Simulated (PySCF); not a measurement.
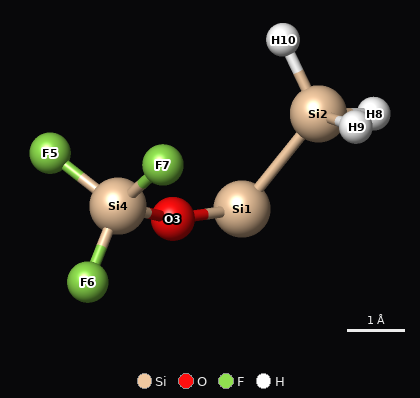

**Figure 1.** The structure as given in the input (ball-and-stick view, seen at a tilt; atoms are numbered from 1 in the order of the input). Bond lengths as drawn: F–Si 1.56 to 1.60 Å, H–Si 1.45 to 1.48 Å, O–Si 1.61 to 1.64 Å and Si–Si 2.29 Å.

Run report: Si₃H₃OF₃, geometry relaxation

The run: geometry relaxation of Si₃H₃OF₃, multiplicity 3, SMILES F[Si](F)(F)O[Si][SiH3]. Method and program: PBE0-D3(BJ)/def2-SVP geometry optimisation, gas phase (PySCF 2.14.0).

**The input**
```
{"job": {"xc": "PBE0", "basis": "def2-SVP", "d3": "d3bj", "grid": 2, "kind": "geom", "shake": 0.01}, "charge": 0, "multiplicity": 3}
Si    -0.818321     1.534734    -0.304693
Si    -2.086678    -0.367859    -0.356342
O      0.726269     1.119092     0.036820
Si     2.040791     0.246157     0.350922
F      2.842301    -0.090892    -0.955838
F      2.974706     0.960626     1.371678
F      1.612795    -1.155439     0.981819
H     -3.376862     0.206120    -0.686120
H     -2.170572    -1.116947     0.923075
H     -1.702878    -1.361175    -1.359847
```

The first line tells a small driver script what to run in PySCF; the rest is the geometry in Å.

Command:
```bash
OMP_NUM_THREADS=1 python <driver script> task.json out
```

**The program's output**
```
step   0  E = -1243.91803742  max force = 0.031402
step   1  E = -1243.92448088  max force = 0.004234
step   2  E = -1243.92472237  max force = 0.001779
step   3  E = -1243.92476850  max force = 0.000636
step   4  E = -1243.92479627  max force = 0.000791
step   5  E = -1243.92484683  max force = 0.002697
step   6  E = -1243.92488400  max force = 0.001660
step   7  E = -1243.92493722  max force = 0.000847
step   8  E = -1243.92496259  max force = 0.000886
step   9  E = -1243.92500321  max force = 0.001134
step  10  E = -1243.92506765  max force = 0.001240
step  11  E = -1243.92503273  max force = 0.002911
step  12  E = -1243.92516550  max force = 0.000506
step  13  E = -1243.92520460  max force = 0.000600
step  14  E = -1243.92492429  max force = 0.001040
step  15  E = -1243.92517520  max force = 0.000566
step  16  E = -1243.92522959  max force = 0.000488
step  17  E = -1243.92523796  max force = 0.000409
optimisation converged
```

**Trajectory as extended XYZ (Å, eV, eV/Å), 18 frames, from step=0 to step=17**
```
10
Properties=species:S:1:pos:R:3:forces:R:3 step=0 energy=-33848.73389
Si   -0.8183    1.5347   -0.3047   -0.8260   0.3524  -0.2153
Si   -2.0867   -0.3679   -0.3563   -0.1874  -0.2270   0.3600
O     0.7263    1.1191    0.0368    1.6148  -0.1020   0.2901
Si    2.0408    0.2462    0.3509   -1.4665  -0.6330  -0.1247
F     2.8423   -0.0909   -0.9558    0.5612  -0.0469  -0.8311
F     2.9747    0.9606    1.3717    0.9237   0.7662   0.8940
F     1.6128   -1.1554    0.9818   -0.1180  -0.0955   0.0814
H    -3.3769    0.2061   -0.6861   -0.8794   0.2004  -0.2034
H    -2.1706   -1.1170    0.9231    0.0654   0.0634   0.3030
H    -1.7029   -1.3612   -1.3599    0.3122  -0.2779  -0.5539
10
Properties=species:S:1:pos:R:3:forces:R:3 step=1 energy=-33848.90923
Si   -0.8026    1.4698   -0.2982    0.1653   0.1059   0.0120
Si   -2.1986   -0.3775   -0.3735   -0.0973  -0.1855   0.0852
O     0.8023    1.1117    0.0487    0.0115   0.1037  -0.0269
Si    2.1117    0.2429    0.3692   -0.2177  -0.1337  -0.0282
F     2.9473   -0.0592   -0.9515    0.0681  -0.0165  -0.0535
F     3.0643    0.9961    1.3928    0.1109   0.0730   0.1089
F     1.6853   -1.1588    1.0067    0.0429   0.0048  -0.0006
H    -3.5229    0.1951   -0.7122   -0.1814   0.0758  -0.0480
H    -2.2669   -1.0923    0.9357    0.0234   0.0213   0.0634
H    -1.7783   -1.3533   -1.4163    0.0744  -0.0487  -0.1124
10
Properties=species:S:1:pos:R:3:forces:R:3 step=2 energy=-33848.91580
Si   -0.7938    1.4712   -0.3048    0.0485   0.0346  -0.0011
Si   -2.2136   -0.3773   -0.3758   -0.0915  -0.0907   0.0061
O     0.8106    1.1128    0.0447    0.0400   0.0328  -0.0143
Si    2.1159    0.2385    0.3714   -0.0908  -0.0552  -0.0082
F     2.9663   -0.0576   -0.9430    0.0183  -0.0075  -0.0205
F     3.0645    0.9892    1.4051    0.0373   0.0282   0.0490
F     1.6929   -1.1669    1.0019    0.0113   0.0093  -0.0040
H    -3.5470    0.2001   -0.7177    0.0082  -0.0027  -0.0012
H    -2.2723   -1.0810    0.9430    0.0084   0.0281   0.0003
H    -1.7822   -1.3545   -1.4232    0.0103   0.0230  -0.0061
10
Properties=species:S:1:pos:R:3:forces:R:3 step=3 energy=-33848.91706
Si   -0.7855    1.4751   -0.3145   -0.0115  -0.0020  -0.0063
Si   -2.2196   -0.3740   -0.3776   -0.0202  -0.0137  -0.0042
O     0.8181    1.1148    0.0386    0.0327   0.0113  -0.0128
Si    2.1154    0.2321    0.3733   -0.0080  -0.0081   0.0063
F     2.9786   -0.0606   -0.9345   -0.0035  -0.0024   0.0033
F     3.0583    0.9750    1.4205   -0.0031  -0.0057   0.0058
F     1.6843   -1.1751    0.9933   -0.0050   0.0010  -0.0006
H    -3.5534    0.2034   -0.7204    0.0233  -0.0069   0.0028
H    -2.2711   -1.0660    0.9471    0.0001   0.0112  -0.0034
H    -1.7834   -1.3503   -1.4243   -0.0049   0.0153   0.0092
10
Properties=species:S:1:pos:R:3:forces:R:3 step=4 energy=-33848.91781
Si   -0.7763    1.4840   -0.3284   -0.0407  -0.0254  -0.0069
Si   -2.2177   -0.3662   -0.3786    0.0312   0.0346  -0.0009
O     0.8259    1.1199    0.0294    0.0220   0.0109  -0.0135
Si    2.1100    0.2226    0.3749    0.0350   0.0120   0.0156
F     2.9881   -0.0686   -0.9237   -0.0115   0.0007   0.0150
F     3.0459    0.9491    1.4412   -0.0224  -0.0238  -0.0197
F     1.6586   -1.1849    0.9788   -0.0140  -0.0051   0.0025
H    -3.5516    0.2084   -0.7224    0.0136  -0.0030   0.0010
H    -2.2624   -1.0456    0.9522   -0.0041  -0.0015  -0.0037
H    -1.7791   -1.3443   -1.4218   -0.0092   0.0006   0.0107
10
Properties=species:S:1:pos:R:3:forces:R:3 step=5 energy=-33848.91919
Si   -0.7438    1.5212   -0.3787   -0.1041  -0.0826  -0.0050
Si   -2.1970   -0.3343   -0.3791    0.1387   0.1370   0.0034
O     0.8532    1.1434   -0.0048   -0.0045   0.0359  -0.0153
Si    2.0827    0.1879    0.3782    0.1219   0.0359   0.0395
F     3.0134   -0.1033   -0.8840   -0.0254   0.0075   0.0328
F     2.9915    0.8456    1.5132   -0.0610  -0.0444  -0.0781
F     1.5468   -1.2156    0.9176   -0.0196  -0.0236   0.0170
H    -3.5340    0.2254   -0.7263   -0.0156   0.0041  -0.0044
H    -2.2188   -0.9715    0.9715   -0.0139  -0.0327  -0.0019
H    -1.7525   -1.3244   -1.4061   -0.0165  -0.0373   0.0120
10
Properties=species:S:1:pos:R:3:forces:R:3 step=6 energy=-33848.92020
Si   -0.7514    1.5162   -0.3720   -0.0620  -0.0602  -0.0014
Si   -2.1947   -0.3394   -0.3779    0.0842   0.0854   0.0043
O     0.8474    1.1433   -0.0011    0.0042   0.0313  -0.0141
Si    2.0846    0.1950    0.3768    0.0657   0.0167   0.0257
F     3.0059   -0.0985   -0.8911   -0.0162   0.0023   0.0195
F     2.9989    0.8621    1.5000   -0.0339  -0.0266  -0.0441
F     1.5587   -1.2082    0.9283   -0.0141  -0.0079   0.0064
H    -3.5323    0.2204   -0.7243   -0.0121   0.0038  -0.0038
H    -2.2217   -0.9860    0.9686   -0.0076  -0.0193   0.0006
H    -1.7538   -1.3304   -1.4059   -0.0082  -0.0255   0.0069
10
Properties=species:S:1:pos:R:3:forces:R:3 step=7 energy=-33848.92165
Si   -0.7531    1.5241   -0.3821   -0.0018  -0.0280   0.0059
Si   -2.1751   -0.3368   -0.3727   -0.0004   0.0041   0.0019
O     0.8483    1.1599   -0.0114    0.0150   0.0435  -0.0122
Si    2.0722    0.1959    0.3733   -0.0169  -0.0172   0.0004
F     2.9968   -0.1069   -0.8891    0.0007  -0.0036  -0.0016
F     2.9861    0.8470    1.5033    0.0077   0.0071   0.0035
F     1.5219   -1.2012    0.9182   -0.0003   0.0013   0.0000
H    -3.5176    0.2123   -0.7197   -0.0074   0.0015  -0.0025
H    -2.2008   -0.9824    0.9749    0.0004  -0.0001   0.0041
H    -1.7372   -1.3375   -1.3932    0.0031  -0.0085   0.0004
10
Properties=species:S:1:pos:R:3:forces:R:3 step=8 energy=-33848.92234
Si   -0.7519    1.5308   -0.3923    0.0150  -0.0133   0.0069
Si   -2.1615   -0.3356   -0.3675   -0.0317  -0.0288  -0.0011
O     0.8522    1.1764   -0.0218    0.0205   0.0455  -0.0077
Si    2.0616    0.1961    0.3697   -0.0402  -0.0261  -0.0110
F     2.9913   -0.1144   -0.8866    0.0062  -0.0053  -0.0094
F     2.9750    0.8310    1.5085    0.0179   0.0178   0.0179
F     1.4885   -1.1958    0.9054    0.0054   0.0024   0.0004
H    -3.5078    0.2039   -0.7172   -0.0001  -0.0008  -0.0006
H    -2.1840   -0.9741    0.9838    0.0019   0.0076   0.0043
H    -1.7218   -1.3438   -1.3804    0.0052   0.0010   0.0003
10
Properties=species:S:1:pos:R:3:forces:R:3 step=9 energy=-33848.92344
Si   -0.7511    1.5381   -0.4059    0.0224   0.0055   0.0042
Si   -2.1425   -0.3387   -0.3569   -0.0539  -0.0583  -0.0031
O     0.8593    1.2060   -0.0383    0.0250   0.0364   0.0009
Si    2.0457    0.1998    0.3615   -0.0473  -0.0262  -0.0214
F     2.9802   -0.1240   -0.8875    0.0087  -0.0065  -0.0139
F     2.9611    0.8114    1.5111    0.0202   0.0220   0.0257
F     1.4396   -1.1830    0.8857    0.0077   0.0030   0.0011
H    -3.4937    0.1852   -0.7139    0.0097  -0.0024   0.0021
H    -2.1614   -0.9622    1.0017    0.0019   0.0147   0.0032
H    -1.6957   -1.3581   -1.3561    0.0056   0.0118   0.0013
10
Properties=species:S:1:pos:R:3:forces:R:3 step=10 energy=-33848.92520
Si   -0.7496    1.5471   -0.4244    0.0104   0.0232  -0.0042
Si   -2.1146   -0.3477   -0.3367   -0.0488  -0.0638  -0.0014
O     0.8719    1.2547   -0.0636    0.0243   0.0105   0.0129
Si    2.0208    0.2076    0.3454   -0.0235  -0.0100  -0.0260
F     2.9600   -0.1374   -0.8944    0.0069  -0.0069  -0.0111
F     2.9408    0.7828    1.5102    0.0114   0.0133   0.0219
F     1.3653   -1.1601    0.8522   -0.0007   0.0026   0.0005
H    -3.4708    0.1517   -0.7104    0.0150  -0.0017   0.0039
H    -2.1315   -0.9413    1.0351    0.0004   0.0158   0.0012
H    -1.6507   -1.3828   -1.3120    0.0047   0.0169   0.0024
10
Properties=species:S:1:pos:R:3:forces:R:3 step=11 energy=-33848.92425
Si   -0.7241    1.5825   -0.4906   -0.0966   0.0746  -0.0436
Si   -2.0103   -0.3629   -0.2695    0.0014  -0.0345   0.0061
O     0.9239    1.4006   -0.1469    0.0047  -0.0972   0.0582
Si    1.9239    0.2160    0.2918    0.1497   0.0728  -0.0314
F     2.8928   -0.1935   -0.9050    0.0038  -0.0266   0.0082
F     2.8295    0.6521    1.5274   -0.0504  -0.0472  -0.0081
F     1.0915   -1.0872    0.7099    0.0039   0.0432   0.0006
H    -3.3770    0.0531   -0.7000    0.0037   0.0032   0.0064
H    -2.0257   -0.8446    1.1444   -0.0117   0.0025   0.0011
H    -1.4831   -1.4417   -1.1601   -0.0086   0.0092   0.0025
10
Properties=species:S:1:pos:R:3:forces:R:3 step=12 energy=-33848.92786
Si   -0.7385    1.5633   -0.4611   -0.0050   0.0152  -0.0107
Si   -2.0727   -0.3559   -0.3015    0.0047  -0.0106   0.0051
O     0.8979    1.3227   -0.1079    0.0075  -0.0260   0.0100
Si    1.9827    0.2121    0.3159    0.0124   0.0249  -0.0142
F     2.9462   -0.1573   -0.8984    0.0014   0.0071   0.0052
F     2.8863    0.7169    1.5260   -0.0036  -0.0096  -0.0007
F     1.2423   -1.1309    0.7724   -0.0250  -0.0125   0.0000
H    -3.4316    0.1064   -0.7089    0.0050   0.0029   0.0024
H    -2.0931   -0.8854    1.0955   -0.0007   0.0032   0.0001
H    -1.5780   -1.4175   -1.2305    0.0033   0.0054   0.0027
10
Properties=species:S:1:pos:R:3:forces:R:3 step=13 energy=-33848.92892
Si   -0.7289    1.5734   -0.4802   -0.0140   0.0044  -0.0092
Si   -2.0562   -0.3511   -0.2914    0.0201   0.0128   0.0064
O     0.9096    1.3400   -0.1252    0.0023  -0.0276   0.0056
Si    1.9671    0.2063    0.3076    0.0251   0.0308  -0.0056
F     2.9521   -0.1652   -0.8887    0.0019   0.0086   0.0114
F     2.8504    0.6789    1.5456   -0.0089  -0.0182  -0.0146
F     1.1919   -1.1285    0.7308   -0.0232  -0.0109  -0.0003
H    -3.4163    0.0985   -0.7073   -0.0019   0.0036   0.0018
H    -2.0748   -0.8557    1.1145   -0.0021  -0.0023   0.0012
H    -1.5533   -1.4222   -1.2041    0.0007  -0.0011   0.0033
10
Properties=species:S:1:pos:R:3:forces:R:3 step=14 energy=-33848.92130
Si   -0.6947    1.6053   -0.5431   -0.0407  -0.0111  -0.0119
Si   -1.9986   -0.3298   -0.2529    0.0230   0.0486  -0.0058
O     0.9509    1.3898   -0.1848   -0.0101  -0.0318  -0.0053
Si    1.9139    0.1839    0.2753    0.0535   0.0392   0.0081
F     2.9790   -0.1925   -0.8485   -0.0180   0.0077   0.0159
F     2.7109    0.5454    1.6052    0.0274   0.0114  -0.0089
F     1.0287   -1.1180    0.5729    0.0206  -0.0499   0.0126
H    -3.3639    0.0777   -0.6918   -0.0223   0.0066  -0.0016
H    -2.0107   -0.7531    1.1790   -0.0119  -0.0108   0.0011
H    -1.4738   -1.4342   -1.1098   -0.0214  -0.0099  -0.0041
10
Properties=species:S:1:pos:R:3:forces:R:3 step=15 energy=-33848.92812
Si   -0.7126    1.5926   -0.5114   -0.0230  -0.0076  -0.0077
Si   -2.0251   -0.3394   -0.2719    0.0163   0.0281   0.0071
O     0.9294    1.3663   -0.1553   -0.0028  -0.0183  -0.0031
Si    1.9386    0.1941    0.2909    0.0291   0.0242   0.0047
F     2.9638   -0.1795   -0.8703   -0.0033   0.0045   0.0129
F     2.7820    0.6079    1.5763    0.0058  -0.0051  -0.0217
F     1.1033   -1.1240    0.6512    0.0051  -0.0149   0.0039
H    -3.3889    0.0875   -0.6983   -0.0124   0.0024   0.0010
H    -2.0387   -0.8043    1.1475   -0.0067  -0.0066   0.0022
H    -1.5103   -1.4268   -1.1572   -0.0081  -0.0067   0.0006
10
Properties=species:S:1:pos:R:3:forces:R:3 step=16 energy=-33848.92960
Si   -0.7186    1.5825   -0.5001   -0.0053  -0.0094  -0.0024
Si   -2.0458   -0.3405   -0.2804    0.0165   0.0251   0.0054
O     0.9202    1.3452   -0.1422   -0.0090  -0.0100  -0.0037
Si    1.9572    0.1960    0.2984    0.0131   0.0081   0.0036
F     2.9713   -0.1662   -0.8759    0.0028   0.0054   0.0055
F     2.8130    0.6371    1.5665   -0.0033  -0.0096  -0.0149
F     1.1551   -1.1362    0.6807   -0.0040  -0.0012  -0.0007
H    -3.4064    0.1016   -0.7021   -0.0063   0.0024   0.0016
H    -2.0636   -0.8215    1.1337   -0.0020  -0.0050   0.0029
H    -1.5410   -1.4236   -1.1771   -0.0025  -0.0058   0.0025
10
Properties=species:S:1:pos:R:3:forces:R:3 step=17 energy=-33848.92983
Si   -0.7170    1.5816   -0.5033    0.0014  -0.0102   0.0001
Si   -2.0492   -0.3367   -0.2770    0.0111   0.0210   0.0040
O     0.9211    1.3397   -0.1452   -0.0114  -0.0032  -0.0068
Si    1.9602    0.1928    0.2954    0.0060  -0.0008   0.0042
F     2.9811   -0.1616   -0.8753    0.0016   0.0042   0.0018
F     2.8101    0.6317    1.5681   -0.0007  -0.0053  -0.0086
F     1.1603   -1.1430    0.6702    0.0002   0.0011  -0.0019
H    -3.4091    0.1082   -0.6984   -0.0047   0.0020   0.0019
H    -2.0674   -0.8144    1.1382   -0.0007  -0.0037   0.0028
H    -1.5486   -1.4238   -1.1713   -0.0028  -0.0051   0.0025
```

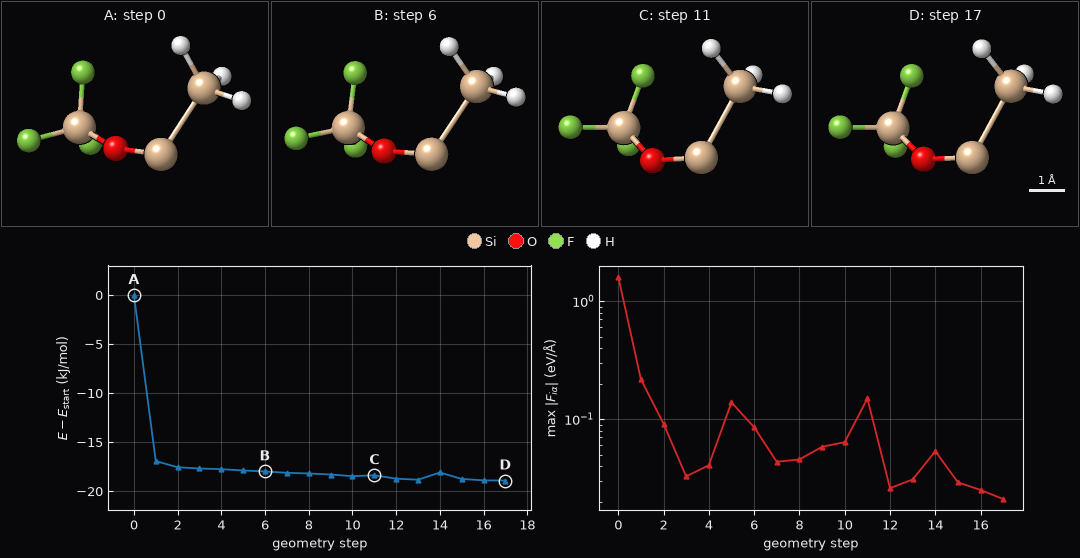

**Figure 2.** Frames of the relaxation (ball-and-stick view, seen at a tilt) above the curves, on which the letters mark them (steps are counted from 0).

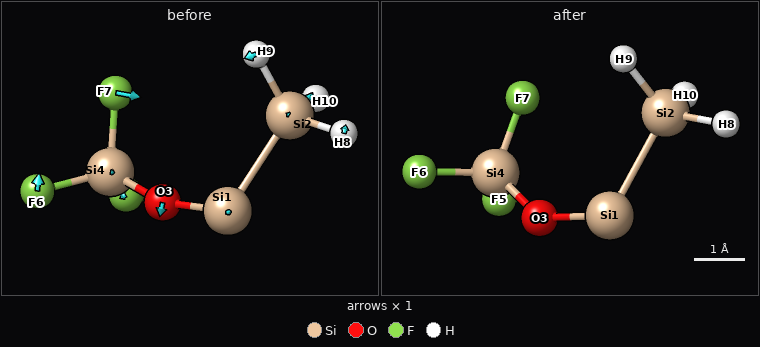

**Figure 3.** Before (left) and after (right) the relaxation, at one scale (ball-and-stick view, seen at a tilt). The teal arrows give the displacements, at true length. The atom that moves furthest after the best rigid fit is F7 (0.56 Å). By element the largest moves are F 0.56 Å, O 0.32 Å, H 0.29 Å, Si 0.12 Å. Among the contacts that change: Si1–Si2 2.287 → 2.346 Å, Si1–O3 1.636 → 1.694 Å, Si2–H8 1.450 → 1.492 Å, Si4–F6 1.557 → 1.592 Å. Among the angles that change: Si1–O3–Si4 161.8° → 141.6°, Si2–Si1–O3 108.5° → 114.3°, Si1–Si2–H10 115.8° → 110.3°. After 17 geometry steps the energy has fallen by 18.9 kJ/mol. Largest force component: 1.6 eV/Å at the start, 0.021 eV/Å at the end. (Atoms are counted from 1 in the order of the input.)

**Results in brief**

```json
{"quantity": "outcome", "value": "converged"}
{"quantity": "total energy", "value": "−1243.925238 hartree"}
{"quantity": "⟨S²⟩", "value": "2.004"}
{"quantity": "dipole moment", "value": "2.10 D"}
{"quantity": "point group", "value": "C1"}
{"quantity": "hardware", "value": "1 CPU thread, shared host"}
{"quantity": "wall time", "value": "5.6 min"}
{"quantity": "peak memory", "value": "0.61 GiB"}
```

Hardware used: one thread of Arm Neoverse V1. The machine was shared with other jobs.
